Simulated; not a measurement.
# CH6OSi: molecular dynamics, part 2 of 2

The plan is to follow the molecule's vibrations and see whether its bonds hold. The start is relaxed first. Runs: 40 steps of 4 fs under a Nosé-Hoover thermostat at 100 K; 150 steps of 0.5 fs under a Langevin thermostat at 200 K. SMILES of the start: C[SiH2]O.

RKS BLYP/6-31G.

**5. Snapshots as a file**

Extended XYZ, with forces in eV/Å:

```xyz
9
time_fs=20.0 T=549 dE=8.8163
Si   -0.042    0.026   -0.050   -0.747   -0.234   -1.236
O     0.202   -0.281    1.586    0.011   -0.139    1.635
H    -4.394   -0.295    4.164    0.018    0.000   -0.011
C     1.779    0.037   -0.653    2.991   -1.813   -1.491
H     2.473   -1.471   -0.200   -1.690    3.719   -1.228
H     1.862    0.168   -1.860   -0.192   -0.653    2.530
H     2.440    0.832   -0.178   -0.613   -0.992   -0.227
H    -0.768    1.326   -0.401    0.187   -0.045    0.020
H    -0.721   -1.138   -0.782    0.034    0.158    0.007
9
time_fs=40.0 T=103 dE=7.6620
Si   -0.050    0.024   -0.062   -0.046    0.080   -0.025
O     0.208   -0.283    1.614   -0.125   -0.031    0.346
H    -4.507   -0.295    4.227    0.013    0.000   -0.009
C     1.812   -0.015   -0.672   -0.842    8.483    4.379
H     2.191   -0.850   -0.423    3.105   -6.630    2.312
H     1.844    0.100   -1.653    0.101    0.994   -5.105
H     2.517    0.959   -0.072   -2.208   -2.880   -1.835
H    -0.719    1.343   -0.402    0.058    0.011   -0.019
H    -0.732   -1.114   -0.803   -0.055   -0.027   -0.044
9
time_fs=60.0 T=154 dE=9.8424
Si   -0.050    0.021   -0.063    0.029   -0.007    0.160
O     0.204   -0.283    1.623   -0.235    0.026    0.263
H    -4.500   -0.295    4.222    0.015    0.000   -0.009
C     1.784    0.031   -0.692    4.168   -0.548    2.444
H     2.479   -1.459   -0.249   -1.708    3.723   -1.156
H     1.858    0.111   -1.807    0.283   -0.003    0.613
H     2.632    1.047    0.032   -2.553   -3.086   -2.308
H    -0.697    1.362   -0.402    0.068   -0.065    0.044
H    -0.748   -1.098   -0.809   -0.066   -0.041   -0.051
9
time_fs=80.0 T=276 dE=7.3699
Si   -0.049    0.018   -0.063    0.174   -0.023    0.019
O     0.198   -0.281    1.629   -0.144    0.039    0.071
H    -4.493   -0.295    4.218    0.014    0.000   -0.009
C     1.823    0.037   -0.677   -2.064   -8.329    0.013
H     2.326   -1.167   -0.353   -1.474    3.568   -0.910
H     1.888    0.115   -1.710   -0.102    0.092   -2.501
H     2.345    0.714   -0.237    3.620    4.687    3.335
H    -0.679    1.364   -0.392    0.013    0.000    0.019
H    -0.759   -1.090   -0.812   -0.039   -0.035   -0.037
9
time_fs=100.0 T=209 dE=9.8381
Si   -0.048    0.019   -0.062    0.207    0.267    0.091
O     0.193   -0.281    1.632   -0.180   -0.096    0.099
H    -4.485   -0.295    4.213    0.015    0.000   -0.009
C     1.795   -0.037   -0.706   -3.016   10.085    1.802
H     2.215   -0.802   -0.432    5.013   -8.754    3.484
H     1.889    0.127   -1.697    0.296    1.101   -3.716
H     2.810    1.223    0.097   -2.329   -2.661   -1.773
H    -0.671    1.358   -0.386   -0.037    0.029   -0.048
H    -0.771   -1.098   -0.818    0.030    0.029    0.070
9
time_fs=120.0 T=11 dE=8.1910
Si   -0.046    0.018   -0.061   -0.031   -0.260   -0.041
O     0.189   -0.281    1.634   -0.107    0.057    0.025
H    -4.478   -0.295    4.209    0.015    0.000   -0.010
C     1.817    0.034   -0.672    1.403   -3.727   -2.869
H     2.427   -1.287   -0.297   -1.776    3.979   -1.260
H     1.863    0.170   -2.009   -0.102   -0.510    3.931
H     2.378    0.814   -0.182    0.548    0.381    0.197
H    -0.667    1.366   -0.391    0.030    0.026    0.007
H    -0.772   -1.091   -0.807    0.019    0.053    0.019
9
time_fs=140.0 T=69 dE=7.4236
Si   -0.045    0.017   -0.061    0.147    0.191    0.166
O     0.186   -0.281    1.634   -0.137   -0.035    0.045
H    -4.471   -0.295    4.204    0.016    0.000   -0.010
C     1.817   -0.014   -0.685    1.578    4.398   -0.159
H     2.269   -0.941   -0.447    0.810   -1.113    0.592
H     1.851    0.140   -1.821   -0.103    0.051    1.222
H     2.561    1.080   -0.082   -2.283   -3.427   -1.801
H    -0.654    1.367   -0.392    0.007    0.000   -0.026
H    -0.771   -1.086   -0.807   -0.034   -0.065   -0.029
9
time_fs=160.0 T=9 dE=6.9777
Si   -0.044    0.017   -0.060    0.150    0.076    0.190
O     0.183   -0.280    1.635   -0.129   -0.013    0.018
H    -4.464   -0.295    4.200    0.016    0.000   -0.010
C     1.825   -0.003   -0.696    1.145    3.300    5.598
H     2.271   -0.923   -0.446    0.776   -1.427    0.664
H     1.827    0.122   -1.680   -0.039    0.860   -4.849
H     2.479    0.961   -0.130   -1.903   -2.767   -1.574
H    -0.647    1.370   -0.396    0.004    0.002   -0.020
H    -0.772   -1.086   -0.809   -0.019   -0.031   -0.018
```

On run 1: The run blows up, reaching 13424 K, so it describes no real motion.

**6. Run 2**

150 steps of 0.5 fs under a Langevin thermostat at 200 K, from the relaxed start.

input.yaml

```yaml
crystal:
  periodic: [false, false, false]
  atoms:
    - { symbol: Si, position_ang: [-0.042616, 0.013086, -0.052205] }
    - { symbol: O, position_ang: [0.000415, -0.266934, 1.682356] }
    - { symbol: H, position_ang: [-0.837202, -0.30332, 2.196614] }
    - { symbol: C, position_ang: [1.780968, 0.001896, -0.617458] }
    - { symbol: H, position_ang: [2.24873, -0.969502, -0.39259] }
    - { symbol: H, position_ang: [1.846255, 0.179834, -1.704232] }
    - { symbol: H, position_ang: [2.349992, 0.789327, -0.098629] }
    - { symbol: H, position_ang: [-0.697228, 1.346885, -0.381407] }
    - { symbol: H, position_ang: [-0.832414, -1.072671, -0.768649] }
basis:
  gaussian: { orbitals: "6-31G" }
hamiltonian:
  xc: blyp
md:
  timestep: 0.5
  n_steps: 150
  ensemble: nvt_langevin
  temperature: 200.0
  initial_velocities: maxwell_boltzmann
  seed: 27243
  friction: 0.05
```

Launch:

```bash
dft run input.yaml --threads 1 --pin off --max-ram 2048MiB --backend cpu --events-out ev --progress --plain --runs-dir out
```

Log, cut to the lines that bear on the results:

```text
Warning: RAYON_NUM_THREADS=1 ignored (pool sized by the plan → 1); use --threads N
[...]
Functional definition: BLYP
[...]
580 factors; integrals over basis functions are off by at most 1.7e-4 eV
[...]
mean field -11056.69257518 eV, -406.3259576423 hartree, gradient 7.9e-5 eV, S^2 0.000000; 0 other end points of the search recorded, 0 dependent functions left out
[...]
reference -11056.69285941 eV, -406.3259680878 hartree; 17, 17 occupied and 26, 26 virtual orbitals, 580 factors
md step     0: t =     0.00 fs  T =   177.8 K  F+E_penalty+E_count = -11056.69257518 eV  E_kin = 0.206816 eV  (23 SCF iters)
[...]
md step    19: t =     9.50 fs  T =   130.7 K  F+E_penalty+E_count = -11056.64090963 eV  E_kin = 0.152076 eV  (21 SCF iters)
[...]
md step    38: t =    19.00 fs  T =   110.3 K  F+E_penalty+E_count = -11056.62655162 eV  E_kin = 0.128349 eV  (21 SCF iters)
[...]
md step    57: t =    28.50 fs  T =    92.3 K  F+E_penalty+E_count = -11056.58157420 eV  E_kin = 0.107410 eV  (22 SCF iters)
[...]
md step    74: t =    37.00 fs  T =   154.8 K  F+E_penalty+E_count = -11056.60978516 eV  E_kin = 0.180051 eV  (26 SCF iters)
md step    75: t =    37.50 fs  T =   133.2 K  F+E_penalty+E_count = -11056.61180954 eV  E_kin = 0.154920 eV  (21 SCF iters)
```

**7. The log goes on: dynamics from the start**

The log, continued, cut to the lines that bear on the results:

```text
md step    76: t =    38.00 fs  T =   140.5 K  F+E_penalty+E_count = -11056.61172873 eV  E_kin = 0.163461 eV  (21 SCF iters)
[...]
md step    94: t =    47.00 fs  T =   154.7 K  F+E_penalty+E_count = -11056.46399361 eV  E_kin = 0.179921 eV  (26 SCF iters)
[...]
md step   112: t =    56.00 fs  T =   203.2 K  F+E_penalty+E_count = -11056.48912283 eV  E_kin = 0.236417 eV  (26 SCF iters)
[...]
md step   130: t =    65.00 fs  T =   211.5 K  F+E_penalty+E_count = -11056.44360735 eV  E_kin = 0.246085 eV  (26 SCF iters)
[...]
md step   148: t =    74.00 fs  T =   251.8 K  F+E_penalty+E_count = -11056.47432483 eV  E_kin = 0.292891 eV  (26 SCF iters)
[...]
md step   149: t =    74.50 fs  T =   256.7 K  F+E_penalty+E_count = -11056.46100557 eV  E_kin = 0.298610 eV  (26 SCF iters)
[...]
md step   150: t =    75.00 fs  T =   280.9 K  F+E_penalty+E_count = -11056.45355008 eV  E_kin = 0.326799 eV  (25 SCF iters)
Total energy: -11056.45383515 eV, -406.3171841081 hartree
Atom 0 at    -0.001500     0.004809    -0.099550 Å, force    -0.057727     0.259578     0.119246 eV/Å
Atom 1 at     0.135696    -0.382049     1.647515 Å, force    -1.561164    -0.799791     0.416903 eV/Å
Atom 2 at    -0.615205    -0.904291     2.142021 Å, force     1.313807     1.093522    -1.097629 eV/Å
Atom 3 at     1.836741     0.130001    -0.575022 Å, force     0.906197     1.317850    -0.267123 eV/Å
Atom 4 at     2.353365    -0.698162    -0.071677 Å, force     0.057086    -0.262261    -0.189371 eV/Å
Atom 5 at     2.044602     0.120685    -1.688746 Å, force    -0.307900    -0.134978     0.913091 eV/Å
Atom 6 at     2.321584     1.066356    -0.157983 Å, force    -0.454853    -0.619996    -0.363220 eV/Å
Atom 7 at    -0.866022     1.279397    -0.457588 Å, force     0.468693    -0.668462     0.390609 eV/Å
Atom 8 at    -0.510637    -1.143606    -0.936716 Å, force    -0.364139    -0.185462     0.077495 eV/Å
Dipole moment:    -0.186892    -0.116058    -0.105071 e Å
```

It took 3.6 min on 1 thread of Arm Neoverse V2, shared host; peak memory 0.086 GiB.

**8. The trajectory**

The trajectory, every 8 steps (energies from step 0):

| time (fs) | T (K) | potential energy change (meV/atom) |
| --- | --- | --- |
| 0.0 | 178 | 0.0 |
| 4.0 | 79 | 8.5 |
| 8.0 | 97 | 6.2 |
| 12.0 | 122 | 6.2 |
| 16.0 | 100 | 9.5 |
| 20.0 | 104 | 7.0 |
| 24.0 | 71 | 10.4 |
| 28.0 | 94 | 12.5 |
| 32.0 | 91 | 11.4 |
| 36.0 | 131 | 10.4 |
| 40.0 | 133 | 12.5 |
| 44.0 | 164 | 20.7 |
| 48.0 | 138 | 27.7 |
| 52.0 | 224 | 21.2 |
| 56.0 | 203 | 22.6 |
| 60.0 | 191 | 23.0 |
| 64.0 | 234 | 27.2 |
| 68.0 | 196 | 28.8 |
| 72.0 | 252 | 21.4 |
| 75.0 | 281 | 26.6 |

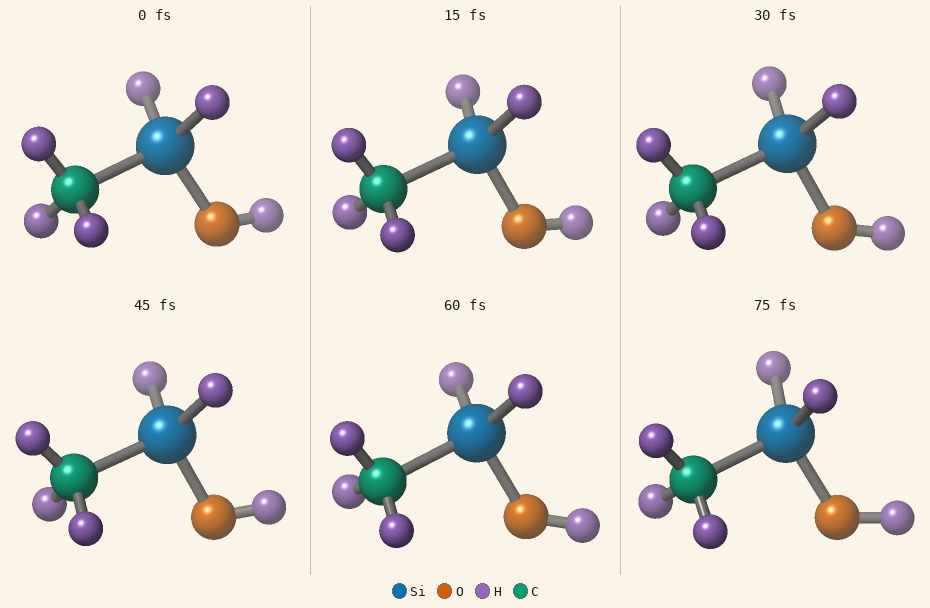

The system at six times, viewed from a free direction. Sticks join atoms within a bonding distance in each frame.

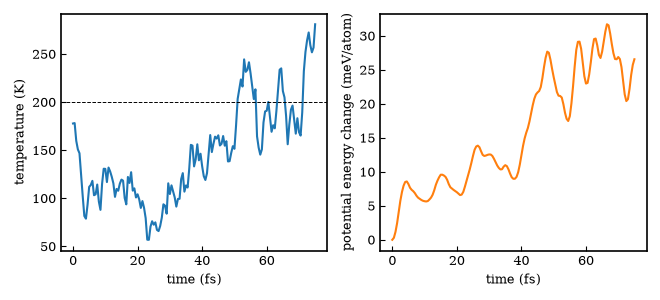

Time series of the run, each on its own scale. The dashed line is the set temperature.

**9. Frames from the trajectory**

Positions (Å) and forces (eV/Å):

```xyz
9
time_fs=9.5 T=131 dE=0.0517
Si   -0.066    0.001   -0.047    0.147   -0.156   -0.322
O     0.037   -0.292    1.670    0.048   -0.106    0.270
H    -0.762   -0.371    2.235   -0.035    0.017   -0.025
C     1.780    0.024   -0.610   -0.308    0.783   -0.147
H     2.312   -0.869   -0.305    0.089   -0.621    0.318
H     1.900    0.103   -1.711   -0.142    0.219    0.270
H     2.261    0.880   -0.096    0.061   -0.075   -0.312
H    -0.803    1.333   -0.282    0.185   -0.266   -0.136
H    -0.791   -1.134   -0.782   -0.045    0.204    0.083
9
time_fs=19.0 T=110 dE=0.0660
Si   -0.085   -0.030   -0.052    1.127   -0.387    0.122
O     0.093   -0.310    1.671    0.293   -0.027   -0.159
H    -0.663   -0.484    2.256   -0.416   -0.066    0.250
C     1.800    0.051   -0.606   -0.752    0.676   -0.470
H     2.324   -0.862   -0.314    0.107   -0.182    0.085
H     1.881    0.196   -1.710   -0.035   -0.165    0.376
H     2.280    0.935   -0.130   -0.154   -0.351   -0.006
H    -0.775    1.266   -0.292   -0.261    0.432   -0.206
H    -0.874   -1.141   -0.742    0.090    0.069    0.009
9
time_fs=28.0 T=94 dE=0.1125
Si   -0.083   -0.039   -0.064    0.681   -0.099    0.694
O     0.103   -0.326    1.686    0.722    0.413   -1.109
H    -0.569   -0.577    2.330   -0.772   -0.160    0.262
C     1.792    0.065   -0.611   -0.118    0.159    0.790
H     2.305   -0.856   -0.284   -0.089   -0.096   -0.217
H     1.933    0.219   -1.690   -0.043    0.014   -0.037
H     2.298    0.886   -0.036   -0.453   -0.259   -0.433
H    -0.794    1.247   -0.422   -0.056    0.162    0.126
H    -0.913   -1.136   -0.704    0.126   -0.134   -0.076
9
time_fs=37.5 T=133 dE=0.0808
Si   -0.059   -0.017   -0.064   -0.038   -0.313   -0.422
O     0.113   -0.320    1.666   -0.707   -0.224    0.175
H    -0.686   -0.666    2.153    0.436    0.224   -0.143
C     1.780    0.097   -0.599   -0.697   -0.449    0.075
H     2.264   -0.867   -0.320    0.095    0.567   -0.162
H     1.879    0.309   -1.672    0.121   -0.091   -0.067
H     2.161    0.943   -0.024    0.556    0.054    0.139
H    -0.798    1.265   -0.406   -0.004    0.077    0.153
H    -0.856   -1.130   -0.788    0.238    0.155    0.251
9
time_fs=47.0 T=155 dE=0.2286
Si   -0.048   -0.018   -0.067    0.091   -0.044   -0.942
O     0.126   -0.311    1.650   -1.581   -1.088    0.666
H    -0.709   -0.808    1.969    1.141    0.619    0.203
C     1.771    0.123   -0.594    0.803   -0.759    1.308
H     2.401   -0.743   -0.221   -0.749    0.458   -0.382
H     2.006    0.282   -1.633   -0.054    0.222   -0.785
H     2.124    0.973    0.013    0.197    0.256   -0.208
H    -0.725    1.310   -0.287   -0.142    0.133   -0.123
H    -0.903   -1.094   -0.785    0.296    0.204    0.263
9
time_fs=56.0 T=203 dE=0.2035
Si   -0.050   -0.018   -0.097    0.054    0.814    0.651
O     0.104   -0.327    1.653   -0.693   -0.587    0.094
H    -0.552   -0.901    2.154    0.480    0.584   -0.561
C     1.800    0.144   -0.563    0.341   -0.359    0.122
H     2.407   -0.713   -0.131   -0.494    0.895   -0.498
H     2.004    0.303   -1.625   -0.110   -0.585   -0.512
H     2.131    1.109   -0.161    0.187    0.012    0.706
H    -0.704    1.390   -0.322    0.155   -0.692    0.027
H    -0.889   -1.063   -0.810    0.080   -0.083   -0.029
9
time_fs=65.5 T=205 dE=0.2621
Si   -0.047    0.002   -0.106    1.228   -1.355    1.410
O     0.099   -0.363    1.645   -0.577   -0.239    0.097
H    -0.512   -0.937    2.200    0.363    0.619   -0.825
C     1.840    0.154   -0.556   -1.213   -1.050   -0.118
H     2.391   -0.709   -0.115   -0.206    0.508   -0.078
H     1.889    0.068   -1.661    0.493    0.574    0.227
H     2.122    1.100   -0.095    0.690    0.276   -0.347
H    -0.721    1.281   -0.353   -0.545    0.668   -0.170
H    -0.691   -1.160   -0.821   -0.232   -0.001   -0.197
9
time_fs=75.0 T=281 dE=0.2390
Si   -0.002    0.005   -0.100   -0.058    0.260    0.119
O     0.136   -0.382    1.647   -1.561   -0.800    0.417
H    -0.615   -0.904    2.142    1.314    1.093   -1.098
C     1.837    0.130   -0.575    0.906    1.318   -0.267
H     2.353   -0.698   -0.072    0.057   -0.262   -0.189
H     2.045    0.121   -1.689   -0.308   -0.135    0.913
H     2.322    1.066   -0.158   -0.455   -0.620   -0.363
H    -0.866    1.279   -0.458    0.469   -0.668    0.391
H    -0.511   -1.144   -0.937   -0.364   -0.185    0.077
```

Reading of run 2. Against a set 200 K the second half averages 185 K with a spread of 39 K. No bond forms or breaks.

**10. Results**

What follows sums up all 2 parts.

| quantity | value |
| --- | --- |
| relaxation of the start | 8 moves, 0.302 eV lower |
| run 1: length | 40 steps of 4 fs |
| run 1: temperature, first and last step | 100 and 9 K |
| run 1: temperature, second half | mean 131 K, from 7 to 470 K |
| run 1: potential energy, second half | +899 meV/atom from this run's first step |
| run 1: largest change of the conserved energy | 10910.90 meV/atom |
| run 1: bonds formed or broken | 5 |
| run 2: length | 150 steps of 0.5 fs |
| run 2: temperature, first and last step | 178 and 281 K |
| run 2: temperature, second half | mean 185 K, from 119 to 281 K |
| run 2: potential energy, second half | +23 meV/atom from this run's first step |
| run 2: bonds formed or broken | 0 |

**Reading.** Mean temperatures of the second halves: none that means anything (unstable run), 185 K. Bonds changed in run 1 (an artefact of the unstable or too long step). Averages from a run of 75 fs with 9 atoms are rough. The nuclei move classically, without zero-point motion, which matters most for hydrogen. In so small a basis the energies are only a sketch.
